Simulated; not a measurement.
# Molecular dynamics, with input and output: BHClF (part 1 of 3)

The run: molecular dynamics of BHClF. Method and program: RKS CAM-B3LYP/def2-TZVP.

It belongs to a series of runs on one base structure; here: dynamics from the highest image of the converged band. Figures and captions count atoms from 1; the log counts them from 0 in places.

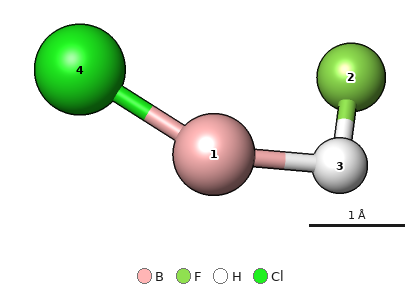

Fig. 1: The starting structure (ball-and-stick view, seen at a tilt; atoms are numbered from 1 in the order of the input).

## Input file
```yaml
crystal:
  periodic: [false, false, false]
  atoms:
    - { symbol: B, position_ang: [0.150418, 4.0e-06, -0.54616] }
    - { symbol: F, position_ang: [0.767589, -2.0e-06, 1.286036] }
    - { symbol: H, position_ang: [1.262289, 0.0, 0.258141] }
    - { symbol: Cl, position_ang: [-1.524295, -1.0e-06, -0.619316] }
basis:
  gaussian: { orbitals: def2-TZVP }
hamiltonian:
  xc: cam_b3lyp
md:
  timestep: 0.5
  n_steps: 200
  ensemble: nve
  temperature: 300.0
  initial_velocities: maxwell_boltzmann
  seed: 7942
```

Run on 4 threads of Arm Neoverse V1, 24 GiB of memory available, shared host.

Run as:
```bash
dft run input.yaml --threads 4 --pin off --max-ram 5120MiB --backend cpu --events-out ev --progress --plain --runs-dir out
```

## The program's output
```
Engine: dft, aarch64-unknown-linux-gnu
Functional definition: CAM-B3LYP
  parameter alpha = 0.19
  parameter beta = 0.46
  parameter omega = 0.33/bohr
  parameter ac = 0.81
  exchange = (1 - alpha - beta)*b88_x + beta*b88_x_sr(omega) + alpha*exact_x + beta*exact_x_lr(omega)
  correlation = (1 - ac)*vwn5_c + ac*lyp_c
632 factors; their error is unknown
171 factors; integrals over basis functions are off by at most 1.0e-5 eV
mean field evaluation 1: about -15928.5496 eV, gradient 3.7e1 eV
mean field evaluation 2: about -15921.8686 eV, gradient 7.8e1 eV
mean field evaluation 4: about -15930.8755 eV, gradient 1.4e0 eV
mean field evaluation 8: about -15930.8800 eV, gradient 3.8e-2 eV
mean field evaluation 16: about -15930.9151 eV, gradient 2.2e-5 eV
mean field -15930.91511934 eV, -585.4503322737 hartree, gradient 2.2e-5 eV, S^2 0.000000; 0 other end points of the search recorded, 0 dependent functions left out
the calculation of the forces begins
reference -15930.91521900 eV, -585.4503359360 hartree; 16, 16 occupied and 89, 89 virtual orbitals, 632 factors
md step     0: t =     0.00 fs  T =   300.0 K  F+E_penalty+E_count = -15930.91511934 eV  E_kin = 0.077556 eV  conserved = -15930.83756334 eV  (29 SCF iters)
these checks for a lower state are left out or cut short: starts, cluster_reference, orbital_swaps, neighbouring_geometries, increment
632 factors; their error is unknown
171 factors; integrals over basis functions are off by at most 1.0e-5 eV
mean field -15930.91490809 eV, -585.4503245105 hartree, gradient 9.4e-6 eV, S^2 0.000000; 0 other end points of the search recorded, 0 dependent functions left out
the calculation of the forces begins
reference -15930.91500782 eV, -585.4503281752 hartree; 16, 16 occupied and 89, 89 virtual orbitals, 632 factors
md step     1: t =     0.50 fs  T =   299.2 K  F+E_penalty+E_count = -15930.91490809 eV  E_kin = 0.077346 eV  conserved = -15930.83756216 eV  (34 SCF iters)
[... from here on the SCF iterations and repeated set-up lines of each step are left out, up to the last step ...]
md step     2: t =     1.00 fs  T =   297.3 K  F+E_penalty+E_count = -15930.91442470 eV  E_kin = 0.076865 eV  conserved = -15930.83755967 eV  (34 SCF iters)
md step     3: t =     1.50 fs  T =   294.6 K  F+E_penalty+E_count = -15930.91370875 eV  E_kin = 0.076153 eV  conserved = -15930.83755590 eV  (34 SCF iters)
md step     4: t =     2.00 fs  T =   291.2 K  F+E_penalty+E_count = -15930.91282015 eV  E_kin = 0.075269 eV  conserved = -15930.83755110 eV  (34 SCF iters)
md step     5: t =     2.50 fs  T =   287.4 K  F+E_penalty+E_count = -15930.91183608 eV  E_kin = 0.074291 eV  conserved = -15930.83754548 eV  (34 SCF iters)
md step     6: t =     3.00 fs  T =   283.6 K  F+E_penalty+E_count = -15930.91084797 eV  E_kin = 0.073309 eV  conserved = -15930.83753932 eV  (34 SCF iters)
md step     7: t =     3.50 fs  T =   280.2 K  F+E_penalty+E_count = -15930.90995792 eV  E_kin = 0.072425 eV  conserved = -15930.83753292 eV  (35 SCF iters)
md step     8: t =     4.00 fs  T =   277.5 K  F+E_penalty+E_count = -15930.90927405 eV  E_kin = 0.071748 eV  conserved = -15930.83752643 eV  (33 SCF iters)
md step     9: t =     4.50 fs  T =   276.1 K  F+E_penalty+E_count = -15930.90890602 eV  E_kin = 0.071385 eV  conserved = -15930.83752068 eV  (33 SCF iters)
md step    10: t =     5.00 fs  T =   276.3 K  F+E_penalty+E_count = -15930.90895742 eV  E_kin = 0.071441 eV  conserved = -15930.83751606 eV  (33 SCF iters)
md step    11: t =     5.50 fs  T =   278.5 K  F+E_penalty+E_count = -15930.90951865 eV  E_kin = 0.072005 eV  conserved = -15930.83751316 eV  (34 SCF iters)
md step    12: t =     6.00 fs  T =   282.9 K  F+E_penalty+E_count = -15930.91065857 eV  E_kin = 0.073146 eV  conserved = -15930.83751263 eV  (31 SCF iters)
md step    13: t =     6.50 fs  T =   289.7 K  F+E_penalty+E_count = -15930.91241651 eV  E_kin = 0.074902 eV  conserved = -15930.83751486 eV  (31 SCF iters)
md step    14: t =     7.00 fs  T =   298.9 K  F+E_penalty+E_count = -15930.91479714 eV  E_kin = 0.077277 eV  conserved = -15930.83751983 eV  (32 SCF iters)
md step    15: t =     7.50 fs  T =   310.4 K  F+E_penalty+E_count = -15930.91777120 eV  E_kin = 0.080244 eV  conserved = -15930.83752696 eV  (31 SCF iters)
md step    16: t =     8.00 fs  T =   324.0 K  F+E_penalty+E_count = -15930.92128525 eV  E_kin = 0.083751 eV  conserved = -15930.83753473 eV  (31 SCF iters)
md step    17: t =     8.50 fs  T =   339.4 K  F+E_penalty+E_count = -15930.92528365 eV  E_kin = 0.087743 eV  conserved = -15930.83754090 eV  (28 SCF iters)
md step    18: t =     9.00 fs  T =   356.6 K  F+E_penalty+E_count = -15930.92974064 eV  E_kin = 0.092198 eV  conserved = -15930.83754284 eV  (31 SCF iters)
md step    19: t =     9.50 fs  T =   375.8 K  F+E_penalty+E_count = -15930.93469521 eV  E_kin = 0.097157 eV  conserved = -15930.83753870 eV  (31 SCF iters)
md step    20: t =    10.00 fs  T =   397.4 K  F+E_penalty+E_count = -15930.94027183 eV  E_kin = 0.102743 eV  conserved = -15930.83752873 eV  (32 SCF iters)
md step    21: t =    10.50 fs  T =   422.2 K  F+E_penalty+E_count = -15930.94666793 eV  E_kin = 0.109151 eV  conserved = -15930.83751674 eV  (32 SCF iters)
md step    22: t =    11.00 fs  T =   451.0 K  F+E_penalty+E_count = -15930.95409309 eV  E_kin = 0.116584 eV  conserved = -15930.83750906 eV  (32 SCF iters)
md step    23: t =    11.50 fs  T =   484.1 K  F+E_penalty+E_count = -15930.96267060 eV  E_kin = 0.125158 eV  conserved = -15930.83751234 eV  (32 SCF iters)
md step    24: t =    12.00 fs  T =   521.5 K  F+E_penalty+E_count = -15930.97233850 eV  E_kin = 0.134808 eV  conserved = -15930.83753009 eV  (32 SCF iters)
md step    25: t =    12.50 fs  T =   561.8 K  F+E_penalty+E_count = -15930.98280389 eV  E_kin = 0.145244 eV  conserved = -15930.83755960 eV  (32 SCF iters)
md step    26: t =    13.00 fs  T =   603.4 K  F+E_penalty+E_count = -15930.99359201 eV  E_kin = 0.156000 eV  conserved = -15930.83759211 eV  (32 SCF iters)
md step    27: t =    13.50 fs  T =   644.3 K  F+E_penalty+E_count = -15931.00418552 eV  E_kin = 0.166569 eV  conserved = -15930.83761631 eV  (32 SCF iters)
md step    28: t =    14.00 fs  T =   683.0 K  F+E_penalty+E_count = -15931.01420034 eV  E_kin = 0.176577 eV  conserved = -15930.83762344 eV  (32 SCF iters)
md step    29: t =    14.50 fs  T =   719.1 K  F+E_penalty+E_count = -15931.02352129 eV  E_kin = 0.185910 eV  conserved = -15930.83761113 eV  (31 SCF iters)
md step    30: t =    15.00 fs  T =   753.3 K  F+E_penalty+E_count = -15931.03233816 eV  E_kin = 0.194754 eV  conserved = -15930.83758445 eV  (31 SCF iters)
md step    31: t =    15.50 fs  T =   787.2 K  F+E_penalty+E_count = -15931.04106614 eV  E_kin = 0.203512 eV  conserved = -15930.83755396 eV  (31 SCF iters)
md step    32: t =    16.00 fs  T =   822.6 K  F+E_penalty+E_count = -15931.05017965 eV  E_kin = 0.212647 eV  conserved = -15930.83753231 eV  (31 SCF iters)
md step    33: t =    16.50 fs  T =   860.6 K  F+E_penalty+E_count = -15931.06001607 eV  E_kin = 0.222487 eV  conserved = -15930.83752946 eV  (31 SCF iters)
md step    34: t =    17.00 fs  T =   901.6 K  F+E_penalty+E_count = -15931.07061862 eV  E_kin = 0.233069 eV  conserved = -15930.83754964 eV  (31 SCF iters)
md step    35: t =    17.50 fs  T =   944.2 K  F+E_penalty+E_count = -15931.08167619 eV  E_kin = 0.244088 eV  conserved = -15930.83758800 eV  (27 SCF iters)
md step    36: t =    18.00 fs  T =   986.3 K  F+E_penalty+E_count = -15931.09260334 eV  E_kin = 0.254973 eV  conserved = -15930.83763071 eV  (32 SCF iters)
md step    37: t =    18.50 fs  T =  1025.5 K  F+E_penalty+E_count = -15931.10275907 eV  E_kin = 0.265101 eV  conserved = -15930.83765849 eV  (32 SCF iters)
md step    38: t =    19.00 fs  T =  1060.2 K  F+E_penalty+E_count = -15931.11174357 eV  E_kin = 0.274089 eV  conserved = -15930.83765496 eV  (31 SCF iters)
md step    39: t =    19.50 fs  T =  1090.9 K  F+E_penalty+E_count = -15931.11964197 eV  E_kin = 0.282025 eV  conserved = -15930.83761710 eV  (31 SCF iters)
md step    40: t =    20.00 fs  T =  1119.8 K  F+E_penalty+E_count = -15931.12705751 eV  E_kin = 0.289496 eV  conserved = -15930.83756148 eV  (31 SCF iters)
md step    41: t =    20.50 fs  T =  1150.1 K  F+E_penalty+E_count = -15931.13485015 eV  E_kin = 0.297332 eV  conserved = -15930.83751829 eV  (31 SCF iters)
md step    42: t =    21.00 fs  T =  1184.3 K  F+E_penalty+E_count = -15931.14367651 eV  E_kin = 0.306163 eV  conserved = -15930.83751363 eV  (31 SCF iters)
md step    43: t =    21.50 fs  T =  1222.5 K  F+E_penalty+E_count = -15931.15360000 eV  E_kin = 0.316049 eV  conserved = -15930.83755118 eV  (31 SCF iters)
md step    44: t =    22.00 fs  T =  1262.7 K  F+E_penalty+E_count = -15931.16403972 eV  E_kin = 0.326431 eV  conserved = -15930.83760873 eV  (31 SCF iters)
md step    45: t =    22.50 fs  T =  1301.5 K  F+E_penalty+E_count = -15931.17410739 eV  E_kin = 0.336454 eV  conserved = -15930.83765299 eV  (31 SCF iters)
md step    46: t =    23.00 fs  T =  1336.3 K  F+E_penalty+E_count = -15931.18311390 eV  E_kin = 0.345453 eV  conserved = -15930.83766040 eV  (31 SCF iters)
md step    47: t =    23.50 fs  T =  1366.6 K  F+E_penalty+E_count = -15931.19093306 eV  E_kin = 0.353304 eV  conserved = -15930.83762912 eV  (31 SCF iters)
md step    48: t =    24.00 fs  T =  1394.3 K  F+E_penalty+E_count = -15931.19803726 eV  E_kin = 0.360460 eV  conserved = -15930.83757677 eV  (31 SCF iters)
md step    49: t =    24.50 fs  T =  1422.3 K  F+E_penalty+E_count = -15931.20523077 eV  E_kin = 0.367702 eV  conserved = -15930.83752921 eV  (31 SCF iters)
md step    50: t =    25.00 fs  T =  1453.4 K  F+E_penalty+E_count = -15931.21324637 eV  E_kin = 0.375737 eV  conserved = -15930.83750889 eV  (31 SCF iters)
md step    51: t =    25.50 fs  T =  1488.7 K  F+E_penalty+E_count = -15931.22239400 eV  E_kin = 0.384868 eV  conserved = -15930.83752600 eV  (31 SCF iters)
md step    52: t =    26.00 fs  T =  1527.3 K  F+E_penalty+E_count = -15931.23240136 eV  E_kin = 0.394827 eV  conserved = -15930.83757468 eV  (31 SCF iters)
md step    53: t =    26.50 fs  T =  1566.1 K  F+E_penalty+E_count = -15931.24250968 eV  E_kin = 0.404876 eV  conserved = -15930.83763417 eV  (27 SCF iters)
md step    54: t =    27.00 fs  T =  1601.9 K  F+E_penalty+E_count = -15931.25180311 eV  E_kin = 0.414127 eV  conserved = -15930.83767586 eV  (31 SCF iters)
md step    55: t =    27.50 fs  T =  1632.3 K  F+E_penalty+E_count = -15931.25965405 eV  E_kin = 0.421978 eV  conserved = -15930.83767631 eV  (30 SCF iters)
md step    56: t =    28.00 fs  T =  1657.3 K  F+E_penalty+E_count = -15931.26607710 eV  E_kin = 0.428445 eV  conserved = -15930.83763222 eV  (30 SCF iters)
md step    57: t =    28.50 fs  T =  1679.6 K  F+E_penalty+E_count = -15931.27176620 eV  E_kin = 0.434199 eV  conserved = -15930.83756741 eV  (32 SCF iters)
md step    58: t =    29.00 fs  T =  1702.8 K  F+E_penalty+E_count = -15931.27771962 eV  E_kin = 0.440197 eV  conserved = -15930.83752221 eV  (32 SCF iters)
md step    59: t =    29.50 fs  T =  1729.5 K  F+E_penalty+E_count = -15931.28462508 eV  E_kin = 0.447098 eV  conserved = -15930.83752741 eV  (31 SCF iters)
md step    60: t =    30.00 fs  T =  1759.3 K  F+E_penalty+E_count = -15931.29239660 eV  E_kin = 0.454815 eV  conserved = -15930.83758168 eV  (32 SCF iters)
md step    61: t =    30.50 fs  T =  1789.2 K  F+E_penalty+E_count = -15931.30019586 eV  E_kin = 0.462544 eV  conserved = -15930.83765220 eV  (32 SCF iters)
md step    62: t =    31.00 fs  T =  1815.1 K  F+E_penalty+E_count = -15931.30692845 eV  E_kin = 0.469230 eV  conserved = -15930.83769808 eV  (31 SCF iters)
md step    63: t =    31.50 fs  T =  1834.2 K  F+E_penalty+E_count = -15931.31186852 eV  E_kin = 0.474172 eV  conserved = -15930.83769639 eV  (32 SCF iters)
md step    64: t =    32.00 fs  T =  1846.5 K  F+E_penalty+E_count = -15931.31501945 eV  E_kin = 0.477367 eV  conserved = -15930.83765229 eV  (32 SCF iters)
md step    65: t =    32.50 fs  T =  1854.6 K  F+E_penalty+E_count = -15931.31704620 eV  E_kin = 0.479455 eV  conserved = -15930.83759144 eV  (31 SCF iters)
md step    66: t =    33.00 fs  T =  1861.9 K  F+E_penalty+E_count = -15931.31888437 eV  E_kin = 0.481340 eV  conserved = -15930.83754425 eV  (32 SCF iters)
md step    67: t =    33.50 fs  T =  1871.2 K  F+E_penalty+E_count = -15931.32126369 eV  E_kin = 0.483731 eV  conserved = -15930.83753252 eV  (31 SCF iters)
md step    68: t =    34.00 fs  T =  1883.0 K  F+E_penalty+E_count = -15931.32436417 eV  E_kin = 0.486803 eV  conserved = -15930.83756117 eV  (31 SCF iters)
md step    69: t =    34.50 fs  T =  1895.9 K  F+E_penalty+E_count = -15931.32773768 eV  E_kin = 0.490121 eV  conserved = -15930.83761662 eV  (31 SCF iters)
md step    70: t =    35.00 fs  T =  1906.4 K  F+E_penalty+E_count = -15931.33052349 eV  E_kin = 0.492852 eV  conserved = -15930.83767126 eV  (31 SCF iters)
md step    71: t =    35.50 fs  T =  1911.6 K  F+E_penalty+E_count = -15931.33188309 eV  E_kin = 0.494189 eV  conserved = -15930.83769433 eV  (27 SCF iters)
md step    72: t =    36.00 fs  T =  1910.1 K  F+E_penalty+E_count = -15931.33147418 eV  E_kin = 0.493806 eV  conserved = -15930.83766828 eV  (31 SCF iters)
md step    73: t =    36.50 fs  T =  1903.6 K  F+E_penalty+E_count = -15931.32971107 eV  E_kin = 0.492109 eV  conserved = -15930.83760255 eV  (31 SCF iters)
md step    74: t =    37.00 fs  T =  1895.7 K  F+E_penalty+E_count = -15931.32760818 eV  E_kin = 0.490075 eV  conserved = -15930.83753320 eV  (32 SCF iters)
md step    75: t =    37.50 fs  T =  1890.5 K  F+E_penalty+E_count = -15931.32622525 eV  E_kin = 0.488723 eV  conserved = -15930.83750229 eV  (31 SCF iters)
md step    76: t =    38.00 fs  T =  1889.6 K  F+E_penalty+E_count = -15931.32603232 eV  E_kin = 0.488504 eV  conserved = -15930.83752845 eV  (33 SCF iters)
md step    77: t =    38.50 fs  T =  1891.7 K  F+E_penalty+E_count = -15931.32663129 eV  E_kin = 0.489039 eV  conserved = -15930.83759275 eV  (33 SCF iters)
md step    78: t =    39.00 fs  T =  1893.0 K  F+E_penalty+E_count = -15931.32704066 eV  E_kin = 0.489388 eV  conserved = -15930.83765292 eV  (33 SCF iters)
md step    79: t =    39.50 fs  T =  1890.2 K  F+E_penalty+E_count = -15931.32633543 eV  E_kin = 0.488663 eV  conserved = -15930.83767278 eV  (34 SCF iters)
md step    80: t =    40.00 fs  T =  1882.1 K  F+E_penalty+E_count = -15931.32420317 eV  E_kin = 0.486560 eV  conserved = -15930.83764308 eV  (32 SCF iters)
md step    81: t =    40.50 fs  T =  1870.3 K  F+E_penalty+E_count = -15931.32109655 eV  E_kin = 0.483515 eV  conserved = -15930.83758190 eV  (31 SCF iters)
md step    82: t =    41.00 fs  T =  1858.4 K  F+E_penalty+E_count = -15931.31796272 eV  E_kin = 0.480442 eV  conserved = -15930.83752070 eV  (31 SCF iters)
md step    83: t =    41.50 fs  T =  1850.0 K  F+E_penalty+E_count = -15931.31575574 eV  E_kin = 0.478268 eV  conserved = -15930.83748790 eV  (31 SCF iters)
md step    84: t =    42.00 fs  T =  1847.0 K  F+E_penalty+E_count = -15931.31498817 eV  E_kin = 0.477491 eV  conserved = -15930.83749749 eV  (30 SCF iters)
md step    85: t =    42.50 fs  T =  1848.8 K  F+E_penalty+E_count = -15931.31550833 eV  E_kin = 0.477964 eV  conserved = -15930.83754423 eV  (31 SCF iters)
md step    86: t =    43.00 fs  T =  1852.8 K  F+E_penalty+E_count = -15931.31658315 eV  E_kin = 0.478978 eV  conserved = -15930.83760539 eV  (32 SCF iters)
md step    87: t =    43.50 fs  T =  1855.2 K  F+E_penalty+E_count = -15931.31725831 eV  E_kin = 0.479609 eV  conserved = -15930.83764897 eV  (32 SCF iters)
md step    88: t =    44.00 fs  T =  1853.7 K  F+E_penalty+E_count = -15931.31685758 eV  E_kin = 0.479209 eV  conserved = -15930.83764859 eV  (26 SCF iters)
md step    89: t =    44.50 fs  T =  1848.2 K  F+E_penalty+E_count = -15931.31538573 eV  E_kin = 0.477786 eV  conserved = -15930.83760009 eV  (32 SCF iters)
md step    90: t =    45.00 fs  T =  1841.5 K  F+E_penalty+E_count = -15931.31358196 eV  E_kin = 0.476053 eV  conserved = -15930.83752929 eV  (33 SCF iters)
md step    91: t =    45.50 fs  T =  1837.5 K  F+E_penalty+E_count = -15931.31251899 eV  E_kin = 0.475039 eV  conserved = -15930.83747991 eV  (33 SCF iters)
md step    92: t =    46.00 fs  T =  1839.1 K  F+E_penalty+E_count = -15931.31294033 eV  E_kin = 0.475456 eV  conserved = -15930.83748482 eV  (33 SCF iters)
md step    93: t =    46.50 fs  T =  1846.0 K  F+E_penalty+E_count = -15931.31476783 eV  E_kin = 0.477226 eV  conserved = -15930.83754167 eV  (33 SCF iters)
md step    94: t =    47.00 fs  T =  1854.9 K  F+E_penalty+E_count = -15931.31713763 eV  E_kin = 0.479523 eV  conserved = -15930.83761461 eV  (33 SCF iters)
md step    95: t =    47.50 fs  T =  1861.7 K  F+E_penalty+E_count = -15931.31893902 eV  E_kin = 0.481279 eV  conserved = -15930.83766048 eV  (33 SCF iters)
md step    96: t =    48.00 fs  T =  1863.7 K  F+E_penalty+E_count = -15931.31947000 eV  E_kin = 0.481813 eV  conserved = -15930.83765656 eV  (32 SCF iters)
md step    97: t =    48.50 fs  T =  1861.3 K  F+E_penalty+E_count = -15931.31879152 eV  E_kin = 0.481181 eV  conserved = -15930.83761024 eV  (32 SCF iters)
md step    98: t =    49.00 fs  T =  1857.0 K  F+E_penalty+E_count = -15931.31762339 eV  E_kin = 0.480074 eV  conserved = -15930.83754955 eV  (32 SCF iters)
md step    99: t =    49.50 fs  T =  1854.4 K  F+E_penalty+E_count = -15931.31691327 eV  E_kin = 0.479407 eV  conserved = -15930.83750630 eV  (32 SCF iters)
md step   100: t =    50.00 fs  T =  1856.1 K  F+E_penalty+E_count = -15931.31733804 eV  E_kin = 0.479836 eV  conserved = -15930.83750173 eV  (32 SCF iters)
md step   101: t =    50.50 fs  T =  1862.2 K  F+E_penalty+E_count = -15931.31896632 eV  E_kin = 0.481427 eV  conserved = -15930.83753888 eV  (31 SCF iters)
md step   102: t =    51.00 fs  T =  1870.7 K  F+E_penalty+E_count = -15931.32120977 eV  E_kin = 0.483608 eV  conserved = -15930.83760155 eV  (32 SCF iters)
md step   103: t =    51.50 fs  T =  1877.7 K  F+E_penalty+E_count = -15931.32308058 eV  E_kin = 0.485421 eV  conserved = -15930.83765981 eV  (32 SCF iters)
md step   104: t =    52.00 fs  T =  1879.9 K  F+E_penalty+E_count = -15931.32366220 eV  E_kin = 0.485980 eV  conserved = -15930.83768257 eV  (32 SCF iters)
md step   105: t =    52.50 fs  T =  1875.8 K  F+E_penalty+E_count = -15931.32259171 eV  E_kin = 0.484937 eV  conserved = -15930.83765429 eV  (26 SCF iters)
md step   106: t =    53.00 fs  T =  1867.2 K  F+E_penalty+E_count = -15931.32029039 eV  E_kin = 0.482702 eV  conserved = -15930.83758844 eV  (33 SCF iters)
md step   107: t =    53.50 fs  T =  1857.6 K  F+E_penalty+E_count = -15931.31774993 eV  E_kin = 0.480226 eV  conserved = -15930.83752425 eV  (33 SCF iters)
md step   108: t =    54.00 fs  T =  1850.7 K  F+E_penalty+E_count = -15931.31593396 eV  E_kin = 0.478431 eV  conserved = -15930.83750328 eV  (33 SCF iters)
```

Cost: the CAM-B3LYP/def2-TZVP dynamics run behind this (4 atoms in its input) took 2.1 min of wall time on 4 threads of Arm Neoverse V1. The machine was shared, and the program was a development build.
